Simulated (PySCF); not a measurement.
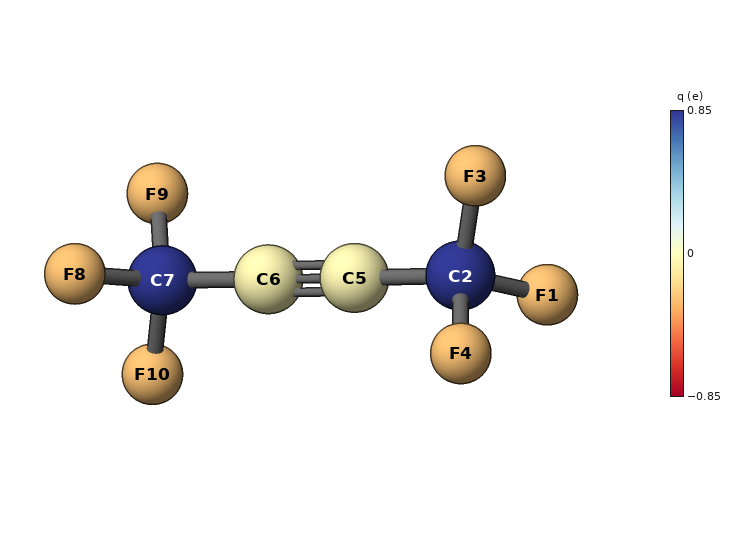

Atoms are coloured by their IAO charges. The computed structure is the end point of a PBE0-D3(BJ)/def2-TZVP optimisation. No frequency run is at hand to confirm it as a minimum. Method: PBE0/pcSseg-2, gas phase (PySCF 2.14.0).

Give the IAO charges atom by atom.

```json
{"atom": "F1", "value (e)": "−0.27"}
{"atom": "C2", "value (e)": "0.83"}
{"atom": "F3", "value (e)": "−0.27"}
{"atom": "F4", "value (e)": "−0.27"}
{"atom": "C5", "value (e)": "−0.04"}
{"atom": "C6", "value (e)": "−0.04"}
{"atom": "C7", "value (e)": "0.83"}
{"atom": "F8", "value (e)": "−0.27"}
{"atom": "F9", "value (e)": "−0.27"}
{"atom": "F10", "value (e)": "−0.27"}
```

The PBE0/pcSseg-2 NMR shielding run behind this (10 atoms in its input) needed 37 s of wall time on one thread of AMD EPYC 9R45, with a peak memory of 1.5 GiB. The host was shared, so the time is rough.
